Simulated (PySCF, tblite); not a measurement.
# Si4Se4, a small inorganic cluster: infrared bands, NMR shifts, core binding energies and electronic excitations, part 2 of 2

tblite 0.8.0 and PySCF 2.14.0. Atoms count from 0, parts from 1. Earlier steps stand in the parts before.

### Step 6. Excited states and response: CAM-B3LYP/def2-SVP

Job settings and geometry (Å):

```
{"job": {"kind": "uv", "xc": "CAM-B3LYP", "basis": "def2-SVP", "nstates": 6, "ntriplets": 2, "ip": false}, "charge": 0, "multiplicity": 1}
Si    -2.873994     0.315834    -0.955389
Se    -0.960886     1.776486    -1.015009
Si     0.281545     0.855717     0.664603
Se     2.483371     1.539463     0.409323
Si     2.748376    -0.282187    -1.065214
Se     1.040053    -1.723882    -0.434615
Si    -0.247213    -1.296103     1.675294
Se    -2.471252    -1.185329     0.721008
```

With the program's defaults for keys left out, this is: TDDFT CAM-B3LYP/def2-SVP, vertical, gas phase, core orbitals frozen in the response.

Log:

```text
coarse grid: 54976 points
cycle   1  E = -10763.1551892807  dE = -2.818e+00  |g| = 5.394e-01  |ddm| = 3.774e+00
cycle   2  E = -10763.1466770440  dE =  8.512e-03  |g| = 5.908e-01  |ddm| = 1.871e+00
cycle   3  E = -10763.2718365764  dE = -1.252e-01  |g| = 1.040e-01  |ddm| = 1.005e+00
cycle   4  E = -10763.2737535035  dE = -1.917e-03  |g| = 2.514e-02  |ddm| = 1.454e-01
cycle   5  E = -10763.2740168850  dE = -2.634e-04  |g| = 1.896e-02  |ddm| = 8.111e-02
cycle   6  E = -10763.2741649685  dE = -1.481e-04  |g| = 2.839e-03  |ddm| = 3.884e-02
cycle   7  E = -10763.2741728467  dE = -7.878e-06  |g| = 1.820e-03  |ddm| = 1.240e-02
final grid: 100000 points
cycle   8  E = -10763.2741147710  dE = -8.837e-07  |g| = 2.058e-03  |ddm| = 6.820e-03
cycle   9  E = -10763.2741142547  dE =  5.162e-07  |g| = 2.588e-03  |ddm| = 6.417e-03
cycle  10  E = -10763.2741162347  dE = -1.980e-06  |g| = 2.154e-04  |ddm| = 3.722e-03
cycle  11  E = -10763.2741162749  dE = -4.016e-08  |g| = 1.266e-04  |ddm| = 6.998e-04
cycle  12  E = -10763.2741163001  dE = -2.523e-08  |g| = 5.058e-05  |ddm| = 8.199e-04
cycle  13  E = -10763.2741163014  dE = -1.304e-09  |g| = 8.180e-06  |ddm| = 1.547e-04
cycle  14  E = -10763.2741163015  dE = -8.004e-11  |g| = 5.585e-06  |ddm| = 3.616e-05
converged SCF energy = -10763.2741163015

Static polarisability (au): isotropic 208.803, principal 156.891 200.753 268.765

Singlet excitations
state   eV       nm        f      main configurations
  1   2.5744    481.6   0.00555   H->L 0.92
  2   2.7978    443.1   0.00599   H-1->L 0.84
  3   3.0626    404.8   0.00349   H-1->L+1 0.41, H-2->L 0.23, H->L+2 0.19
  4   3.1235    396.9   0.02168   H-1->L+1 0.37, H->L+2 0.26, H-2->L 0.19
  5   3.3213    373.3   0.00651   H->L+1 0.46, H-2->L 0.22, H->L+2 0.10
  6   3.4553    358.8   0.01861   H-3->L 0.19, H-2->L 0.18, H->L+2 0.14

Triplet excitations (Tamm-Dancoff, eV): 1.9895 2.1577
```

Run time: 2.1 min. Hardware: 1 thread of Intel Xeon at 2.70GHz, shared host; peak memory 1.2 GiB.

Frontier orbitals and where they lie:

| orbital | eV | atoms |
| --- | --- | --- |
| HOMO−3 | -8.68 | Se1 41 %, Se5 24 %, Se7 12 % |
| HOMO−2 | -8.31 | Si0 24 %, Se3 21 %, Si4 16 % |
| HOMO−1 | -7.82 | Se3 26 %, Se5 20 %, Se7 19 % |
| HOMO | -7.59 | Si6 34 %, Si0 22 %, Se5 13 % |
| LUMO | -2.25 | Si2 43 %, Si0 20 %, Se5 14 % |
| LUMO+1 | -1.78 | Si4 72 %, Se5 9 %, Se3 8 % |
| LUMO+2 | -1.52 | Si0 49 %, Se1 13 %, Si2 12 % |

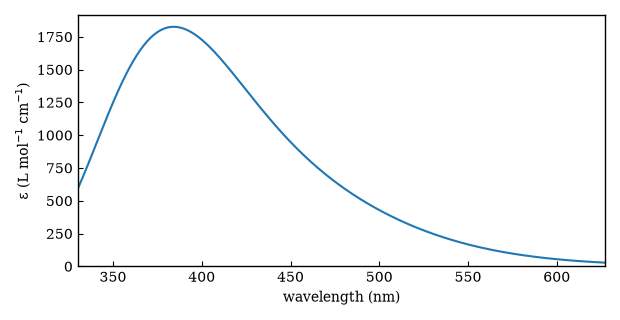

Absorption spectrum: each of the 6 states is a Gaussian band of 0.4 eV half-width at 1/e. Beyond the last state computed it falls off for lack of states.

Ground-state properties from the same run:

```csv
property,computed
dipole moment (D),1.17
polarisability (Å³),30.94
HOMO–LUMO gap (eV),5.34
−ε(HOMO) (eV),7.59
```

### Step 7. Ultraviolet spectrum: LC-wPBE/def2-SVP in benzene

Settings changed since step 6:

```diff
@@ -1,2 +1,2 @@
-{"job": {"kind": "uv", "xc": "CAM-B3LYP", "basis": "def2-SVP", "nstates": 6, "ntriplets": 2, "ip": false}, "charge": 0, "multiplicity": 1}
+{"job": {"kind": "uv", "xc": "LC-wPBE", "basis": "def2-SVP", "nstates": 10, "ntriplets": 4, "tda": false, "solvent": "benzene"}, "charge": 0, "multiplicity": 1}
 Si    -2.873994     0.315834    -0.955389
```

Level: TDDFT LC-wPBE/def2-SVP, vertical, IEF-PCM benzene (non-equilibrium linear response), core orbitals frozen in the response.

Log:

```text
coarse grid: 54976 points
cycle   1  E = -10760.9067809855  dE = -2.860e+00  |g| = 5.591e-01  |ddm| = 3.868e+00
cycle   2  E = -10760.9806308855  dE = -7.385e-02  |g| = 3.661e-01  |ddm| = 1.556e+00
cycle   3  E = -10761.0287542750  dE = -4.812e-02  |g| = 8.427e-02  |ddm| = 6.804e-01
cycle   4  E = -10761.0310136222  dE = -2.259e-03  |g| = 2.461e-02  |ddm| = 1.299e-01
cycle   5  E = -10761.0318376468  dE = -8.240e-04  |g| = 7.468e-03  |ddm| = 1.292e-01
cycle   6  E = -10761.0319378831  dE = -1.002e-04  |g| = 3.450e-03  |ddm| = 4.658e-02
cycle   7  E = -10761.0319546561  dE = -1.677e-05  |g| = 1.206e-03  |ddm| = 1.835e-02
cycle   8  E = -10761.0319568528  dE = -2.197e-06  |g| = 5.507e-04  |ddm| = 6.621e-03
final grid: 100000 points
cycle   9  E = -10761.0318634831  dE = -3.572e-07  |g| = 3.899e-04  |ddm| = 2.180e-03
cycle  10  E = -10761.0318635897  dE = -1.065e-07  |g| = 3.189e-04  |ddm| = 1.184e-03
cycle  11  E = -10761.0318636285  dE = -3.885e-08  |g| = 1.006e-04  |ddm| = 5.006e-04
cycle  12  E = -10761.0318636621  dE = -3.357e-08  |g| = 3.482e-05  |ddm| = 9.283e-04
cycle  13  E = -10761.0318636636  dE = -1.546e-09  |g| = 9.991e-06  |ddm| = 1.768e-04
cycle  14  E = -10761.0318636638  dE = -1.855e-10  |g| = 4.200e-06  |ddm| = 5.974e-05
converged SCF energy = -10761.0318636638

Static polarisability (au): isotropic 253.081, principal 188.815 246.472 323.956

Singlet excitations
state   eV       nm        f      main configurations
  1   2.8345    437.4   0.01229   H->L 0.67, H->L+2 0.14, H-2->L+2 0.08
  2   3.1178    397.7   0.01605   H-1->L 0.40, H-1->L+1 0.25, H-2->L 0.11
  3   3.1265    396.6   0.02826   H-1->L+1 0.38, H-1->L 0.28, H-2->L+1 0.12
  4   3.3617    368.8   0.01462   H->L+2 0.24, H->L 0.22, H-2->L 0.19
  5   3.7622    329.6   0.01827   H->L+1 0.41, H-2->L+1 0.14, H-2->L 0.13
  6   3.8893    318.8   0.01529   H-3->L 0.38, H-1->L+2 0.16, H-2->L 0.15
  7   4.0168    308.7   0.01492   H-3->L 0.33, H-2->L 0.19, H-2->L+1 0.12
  8   4.1125    301.5   0.02324   H-4->L 0.31, H->L+3 0.16, H->L+2 0.13
  9   4.1372    299.7   0.04176   H-1->L+2 0.24, H-4->L 0.21, H-3->L 0.09
 10   4.2866    289.2   0.00638   H-3->L+1 0.25, H-6->L 0.23, H-5->L 0.20

Triplet excitations (Tamm-Dancoff, eV): 1.8874 2.0123 2.4853 3.0029
```

Run time: 82 s. Hardware: 1 thread of Intel Xeon at 2.70GHz, shared host; peak memory 1.2 GiB.

In short: HOMO -8.79 eV, LUMO -1.39 eV; lowest singlet 2.83 eV.

### Step 8. Excited states and response: BHandHLYP/STO-3G

Settings changed since step 7:

```diff
@@ -1,2 +1,2 @@
-{"job": {"kind": "uv", "xc": "LC-wPBE", "basis": "def2-SVP", "nstates": 10, "ntriplets": 4, "tda": false, "solvent": "benzene"}, "charge": 0, "multiplicity": 1}
+{"job": {"kind": "uv", "xc": "BHandHLYP", "basis": "STO-3G", "nstates": 10, "ntriplets": 0, "tda": false, "grid": 0, "scf": {"max_cycle": 80}}, "charge": 0, "multiplicity": 1}
 Si    -2.873994     0.315834    -0.955389
```

Level: TDDFT BHandHLYP/STO-3G, vertical, gas phase, core orbitals frozen in the response.

Log:

```text
final grid: 16288 points
cycle   1  E = -10644.0132584467  dE = -1.266e+01  |g| = 9.433e-01  |ddm| = 4.736e+00
cycle   2  E = -10643.4967504912  dE =  5.165e-01  |g| = 1.512e+00  |ddm| = 5.632e+00
cycle   3  E = -10644.6657291281  dE = -1.169e+00  |g| = 1.088e-01  |ddm| = 3.173e+00
cycle   4  E = -10644.6696233077  dE = -3.894e-03  |g| = 8.688e-02  |ddm| = 4.934e-01
cycle   5  E = -10644.6743634433  dE = -4.740e-03  |g| = 1.377e-02  |ddm| = 2.500e-01
cycle   6  E = -10644.6745286850  dE = -1.652e-04  |g| = 4.727e-03  |ddm| = 5.378e-02
cycle   7  E = -10644.6745533297  dE = -2.464e-05  |g| = 1.224e-03  |ddm| = 2.284e-02
cycle   8  E = -10644.6745547127  dE = -1.383e-06  |g| = 4.746e-04  |ddm| = 5.306e-03
cycle   9  E = -10644.6745548994  dE = -1.867e-07  |g| = 1.629e-04  |ddm| = 1.990e-03
cycle  10  E = -10644.6745549163  dE = -1.688e-08  |g| = 4.034e-05  |ddm| = 5.026e-04
cycle  11  E = -10644.6745549179  dE = -1.553e-09  |g| = 1.198e-05  |ddm| = 1.832e-04
cycle  12  E = -10644.6745549180  dE = -1.492e-10  |g| = 4.497e-06  |ddm| = 4.314e-05
converged SCF energy = -10644.6745549180

Static polarisability (au): isotropic 118.073, principal 80.937 115.697 157.586

Singlet excitations
state   eV       nm        f      main configurations
  1   3.2876    377.1   0.00185   H->L 0.88
  2   3.5250    351.7   0.00617   H-1->L 0.77, H-1->L+1 0.08
  3   3.6169    342.8   0.01123   H-1->L+1 0.58, H-5->L+1 0.08
  4   3.7359    331.9   0.01876   H->L+2 0.46, H-2->L 0.19, H-2->L+2 0.14
  5   4.1191    301.0   0.00893   H->L+1 0.32, H-2->L 0.23, H-3->L 0.09
  6   4.2341    292.8   0.03558   H-2->L 0.37, H-3->L 0.23
  7   4.3711    283.6   0.02674   H-3->L 0.43, H->L+1 0.20
  8   4.4191    280.6   0.00176   H-4->L 0.53, H->L+2 0.13, H-4->L+2 0.13
  9   4.5246    274.0   0.00131   H-3->L+1 0.41, H-5->L+1 0.19
 10   4.6716    265.4   0.00173   H-6->L 0.48, H-5->L 0.18
```

Run time: 23 s. Hardware: 1 thread of Intel Xeon at 2.70GHz, shared host; peak memory 1.1 GiB.

A normal end doesn't make this result sound: grid level 0 is too coarse; the basis STO-3G is minimal.

### Step 9. Comparing the runs: electronic excitations

Excitations and ground-state properties, with basis size and wall time:

| run | lowest singlet (eV) | brightest (eV) | f | gap (eV) | α (Å³) | μ (D) | functions | time |
| --- | --- | --- | --- | --- | --- | --- | --- | --- |
| CAM-B3LYP/def2-SVP | 2.57 | 3.12 | 0.022 | 5.34 | 30.94 | 1.17 | 200 | 2.1 min |
| LC-wPBE/def2-SVP in benzene | 2.83 | 4.14 | 0.042 | 7.40 | 37.50 | 1.72 | 200 | 82 s |

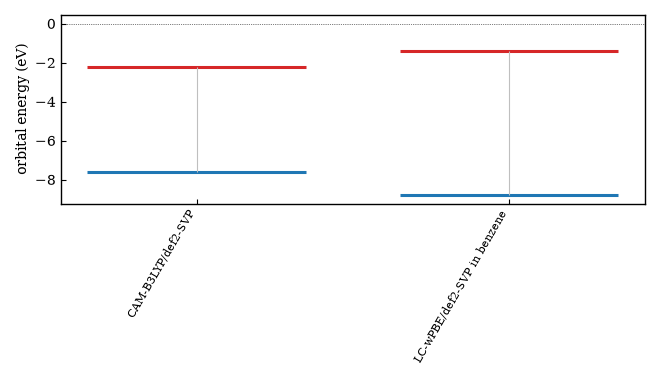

HOMO (blue) and LUMO (red) run by run.

### Step 10. Results

This closing draws on all 2 parts.

| quantity | value |
| --- | --- |
| strongest single infrared mode (GFN2-xTB) | 283 cm⁻¹ |
| ²⁹Si shifts against TMS (PBE0/pcSseg-1) | 477.6, 403.3, 190.0, -52.5 ppm |
| ⁷⁷Se shifts against Me2Se (PBE0/pcSseg-1) | 789, 758, 591, 483 ppm |
| Si2p binding energies, SCAN/pcX-2 (standing for 2 of 4 atoms) | Si2 107.76, Si6 106.86 eV |
| lowest singlet (CAM-B3LYP/def2-SVP) | 2.57 eV (482 nm), f = 0.006 |
| brightest single state of those computed | state 4, 3.12 eV, f = 0.022 |
| lowest triplet | 1.99 eV |
| range of the lowest singlet | 2.57 to 2.83 eV |
| runs | 7, of which 0 failed and 1 ended on unsound input |

**Reading.** No mode is imaginary at GFN2-xTB; the softest lies at 35 cm⁻¹. At PBE0/pcSseg-1: Shielding is most anisotropic at Se5 (span 2986 ppm, paramagnetic term -1836 ppm). Si2 (silicon bonded to 2 Se, Si) binds its Si2p electron 0.90 eV more tightly than Si6 (silicon bonded to 2 Se, Si). Only 2 of the 4 Si atoms are covered by sound results. The lowest singlet, at 2.57 eV, is HOMO→LUMO 0.92 and is weak; of the 6 states computed, the strongest absorption comes from state 4 at 3.12 eV. The lowest triplet lies 0.58 eV below the lowest singlet (triplets in Tamm-Dancoff, singlets in full TDDFT). The lowest singlet runs from 2.57 eV (CAM-B3LYP/def2-SVP) to 2.83 eV (LC-wPBE/def2-SVP in benzene), while the orbital gap spans 5.34 to 7.40 eV. The lowest state need not be the same one in every run. The runs solved for a few states only, so the brightest column depends on that window. Spin-orbit coupling is left out, which matters for shieldings and couplings at and beside the heavy atoms.
